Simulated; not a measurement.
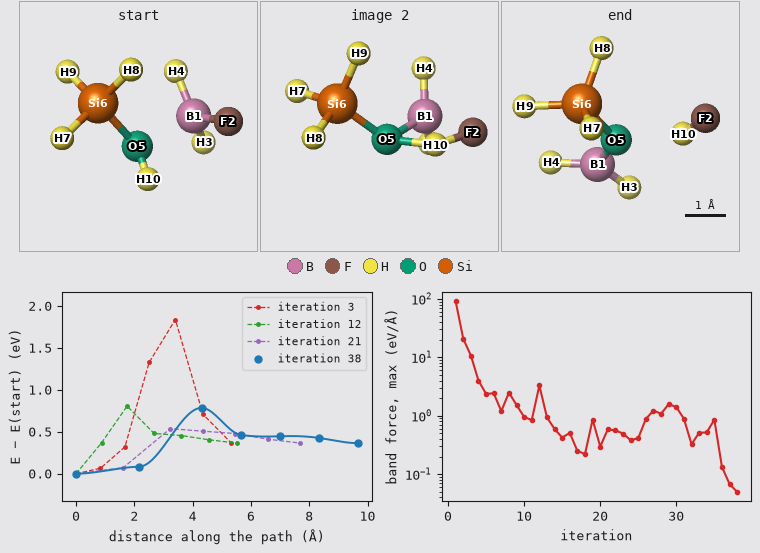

NEB run on BSiH$_{6}$OF. Images are numbered from 0 (start) to 6 (end). The plot follows the band through its iterations. A ball-and-stick model, seen at a tilt.

Theory: RKS PBE0-D4/6-31G*. Run with 5 movable images; climbing image; force threshold 0.05 eV/Å; iteration limit 60; starting path through a guess of the saddle point.

> How did the profile develop, and is the result final?

The result is final at these settings. The band converged in 38 iterations. The largest component of the band force went from 91 to 0.05 eV/Å. The climbing image converged on the top of the path. Its vibrational analysis gives one imaginary mode (808i cm⁻¹), as a transition state must have. The first iteration put the highest image at 12.27 eV. The highest point, image 2, lies 0.79 eV above the start and 0.42 eV above the end; the end is at +0.37 eV relative to the start.

Cost: 8.4 min on 1 thread of Arm Neoverse V2, with other jobs on the host, peak memory 0.15 GiB.
